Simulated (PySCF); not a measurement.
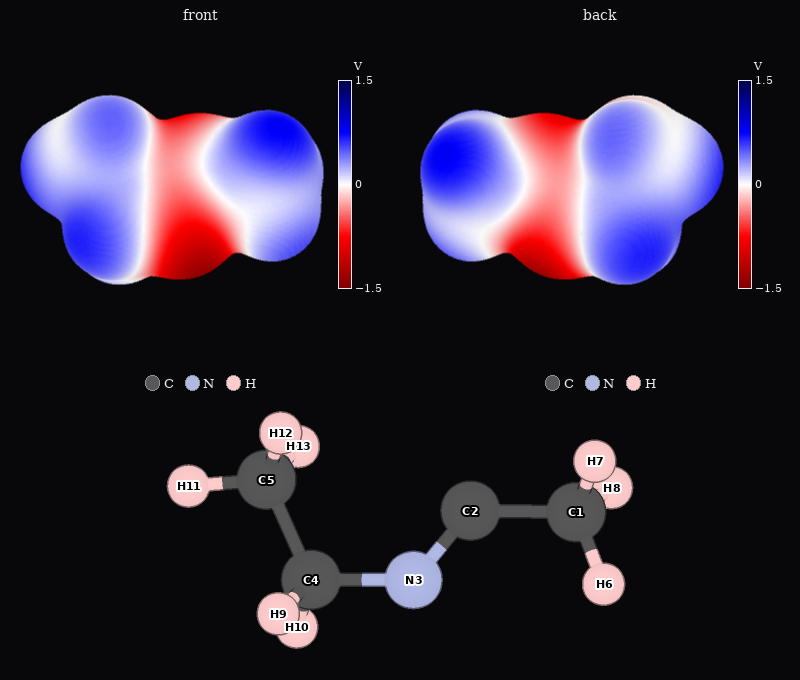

The picture shows: C$_{4}$H$_{8}$N (doublet). The molecular electrostatic potential painted on the density surface at 0.002 e/bohr³, seen from the front and from behind; red is negative and blue positive. The bare structure is drawn below in the same view.

Geometry: GFN2-xTB.

Computed with UKS B3LYP, pcH-1 on C H N, non-relativistic, mean-field spin-orbit, GIAO in PySCF 2.14.0, density-fitted response routines.

```csv
atom,x (Å),y (Å),z (Å)
C,2.4081,0.1769,-0.4886
C,0.9503,0.0964,-0.3067
N,0.3270,-0.2077,0.7180
C,-1.0855,-0.2971,0.9077
C,-1.9255,0.0827,-0.3114
H,2.9632,-0.0082,0.4365
H,2.6662,1.1639,-0.8709
H,2.7075,-0.5575,-1.2357
H,-1.3337,0.3523,1.7550
H,-1.3023,-1.3286,1.2088
H,-2.9835,-0.0070,-0.0792
H,-1.7101,1.1072,-0.6055
H,-1.6862,-0.5726,-1.1456
```

> Where is the surface potential most negative and most positive?

The most negative region (about −1.3 V) lies over N3, the most positive (about +0.8 V) over H7 and H8. N3 is a likely acceptor of a hydrogen bond.

Cost: the PySCF run behind this (13 atoms in its input) took 31 s (wall time) on one thread of Intel Xeon Platinum 8259CL, with a peak memory of 0.8 GiB. The host was shared with other jobs.
